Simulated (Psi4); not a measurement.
# NBrO (nitrosyl bromide) at B3LYP/6-31G(d) (spherical functions, sweep point 3)

What is the vertical ionisation energy of NBrO (nitrosyl bromide) at B3LYP/6-31G* (spherical functions, sweep point 3)? 

The calculation is run with Psi4 1.11.

4 further runs of the same task are left out: 4 set aside as unsound or not needed.

### Step 1. The system as given

NBrO has 3 atoms, charge 0, and is taken as a singlet. As SMILES, `O=NBr`. Geometry: relaxed at GFN2-xTB.

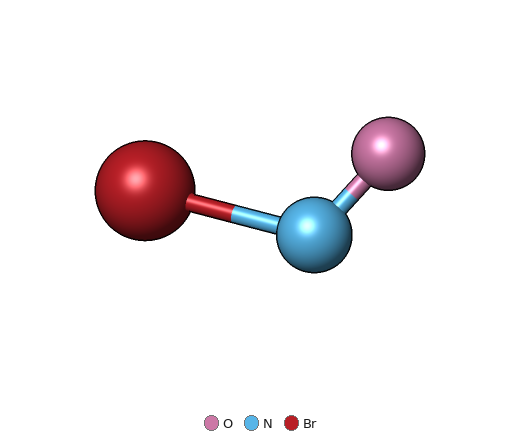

The structure, seen from a chosen angle (oxygen pink, nitrogen blue, bromine red).

### Step 2. The energy at B3LYP/6-31G(d) (spherical functions, sweep point 3)

File brno.inp:

```
memory 1600 mb

molecule geom {
  0 1
  O      1.77770316    -1.20664682     0.84816578
  N     -0.14127593    -1.09995289    -0.19558665
  Br    -1.63642723     2.30659971    -0.65257912
  units bohr
  symmetry c1
}

set {
  basis 6-31G*
  reference rks
  puream true
  scf_type pk
  dft_radial_points 35
  dft_spherical_points 110
}

energy_value, wavefunction = energy("b3lyp", return_wfn=True)
```

The run is started by

```sh
$ psi4 brno.inp brno.out -n 1
```

brno.out:

```text
[...]
  Running in c1 symmetry.
[...]
  Nuclear repulsion =  145.618835837155189
[...]
  Multiplicity = 1
[...]
  Nalpha       = 25
  Nbeta        = 25
[...]
    Number of basis functions: 60
[...]
   @RKS iter   1: -2703.45635303750942   -1.44525e+00   2.47962e-02 DIIS/ADIIS
[...]
   @RKS iter  10: -2703.79229297224674   -3.63252e-08   5.87361e-07 DIIS
[...]
    Orbital Energies [Eh]
    ---------------------
    Doubly Occupied:
       1A   -482.844049     2A    -62.523745     3A    -56.341131
       4A    -56.338553     5A    -56.337683     6A    -19.302554
       7A    -14.547750     8A     -8.720443     9A     -6.548607
      10A     -6.539085    11A     -6.536245    12A     -2.642504
      13A     -2.640344    14A     -2.638149    15A     -2.630599
      16A     -2.630468    17A     -1.275807    18A     -0.819742
      19A     -0.687256    20A     -0.549642    21A     -0.540458
      22A     -0.524534    23A     -0.313216    24A     -0.304843
      25A     -0.285786
[...]
  @RKS Final Energy: -2703.79229297224674
   => Energetics <=
    Nuclear Repulsion Energy =            145.6188358371551885
    One-Electron Energy =               -4048.2562003855468902
    Two-Electron Energy =                1284.7202459533591536
    DFT Exchange-Correlation Energy =     -85.8751743772142504
    Empirical Dispersion Energy =           0.0000000000000000
    VV10 Nonlocal Energy =                  0.0000000000000000
    Total Energy =                      -2703.7922929722467416
[...]
 Multipole Moments:
 ------------------------------------------------------------------------------------
     Multipole            Electronic (a.u.)      Nuclear  (a.u.)        Total (a.u.)
 ------------------------------------------------------------------------------------
 L = 1.  Multiply by 2.5417464519 to convert [e a0] to [Debye]
 Dipole X            :         -3.1088885            3.3163289            0.2074404
 Dipole Y            :          3.9978698           -4.2751140           -0.2772442
 Dipole Z            :         -0.0000000           -0.0000000           -0.0000000
 Magnitude           :                                                    0.3462598
[...]
```

Wall time 2.1 s (1 thread of AMD EPYC 9R14 (Zen 4), shared host); peak memory 0.25 GiB.

### Step 3. The doublet cation

File input.in:

```
memory 1600 mb

molecule m {
  1 2
  O      1.77770316    -1.20664682     0.84816578
  N     -0.14127593    -1.09995289    -0.19558665
  Br    -1.63642723     2.30659971    -0.65257912
  units bohr
  symmetry c1
}

set globals {
  basis 6-31G*
  reference uks
  puream true
  scf_type pk
  dft_radial_points 35
  dft_spherical_points 110
  maxiter 150
}

energy("b3lyp")
```

The run is started by

```sh
$ psi4 input.in input.out -n 1
```

input.out:

```text
[...]
  Running in c1 symmetry.
[...]
  Nuclear repulsion =  145.618835837155189
[...]
  Multiplicity = 2
[...]
  Nalpha       = 25
  Nbeta        = 24
[...]
    Number of basis functions: 60
[...]
   @UKS iter   1: -2703.09182000814553   -1.08072e+00   2.41037e-02 DIIS/ADIIS
[...]
   @UKS iter  15: -2703.39887275796491   -4.96807e-08   6.05344e-07 DIIS
[...]
   @S^2 Observed:                7.695371915E-01
[...]
    Orbital Energies [Eh]
    ---------------------
    Alpha Occupied:
       1A   -483.174814     2A    -62.851895     3A    -56.672798
       4A    -56.665588     5A    -56.665157     6A    -19.639177
       7A    -14.874883     8A     -9.047887     9A     -6.884231
      10A     -6.861614    11A     -6.860392    12A     -2.975429
      13A     -2.969846    14A     -2.968934    15A     -2.951712
      16A     -2.951681    17A     -1.590884    18A     -1.135249
      19A     -0.996353    20A     -0.865977    21A     -0.840467
      22A     -0.840039    23A     -0.614947    24A     -0.601227
      25A     -0.598554
    Alpha Virtual:
[...]
  @UKS Final Energy: -2703.39887275796491
   => Energetics <=
    Nuclear Repulsion Energy =            145.6188358371551885
    One-Electron Energy =               -4032.4325164508986745
    Two-Electron Energy =                1268.9724025070665903
    DFT Exchange-Correlation Energy =     -85.5575946512881842
    Empirical Dispersion Energy =           0.0000000000000000
    VV10 Nonlocal Energy =                  0.0000000000000000
    Total Energy =                      -2703.3988727579653641
[...]
 Multipole Moments:
 ------------------------------------------------------------------------------------
     Multipole            Electronic (a.u.)      Nuclear  (a.u.)        Total (a.u.)
 ------------------------------------------------------------------------------------
 L = 1.  Multiply by 2.5417464519 to convert [e a0] to [Debye]
 Dipole X            :         -2.7968642            3.3163289            0.5194647
 Dipole Y            :          3.6198700           -4.2751140           -0.6552440
 Dipole Z            :          0.0000000           -0.0000000            0.0000000
 Magnitude           :                                                    0.8361748
[...]
```

Wall time 2.4 s (1 thread of AMD EPYC 9R14 (Zen 4), shared host); peak memory 0.24 GiB.

### Step 4. Outcome

At B3LYP/6-31G* (spherical functions, sweep point 3):

```
                                          quantity           value
                        singlet NBrO: total energy  -2703.79229 Eh
                       singlet NBrO: dipole moment          0.88 D
                         singlet NBrO: HOMO energy        -7.78 eV
                         singlet NBrO: LUMO energy        -3.69 eV
                       singlet NBrO: HOMO–LUMO gap         4.09 eV
                      doublet cation: total energy  -2703.39887 Eh
doublet cation: HOMO energy (highest over α and β)       -15.88 eV
 doublet cation: LUMO energy (lowest over α and β)       -13.64 eV
                              doublet cation: ⟨S²⟩           0.770
vertical ionisation energy (to the doublet cation)       10.706 eV
```

In words: The vertical ionisation energy comes to 10.71 eV (247 kcal/mol). −ε(HOMO) before ionisation, 7.78 eV, is 2.93 eV below this ionisation energy.
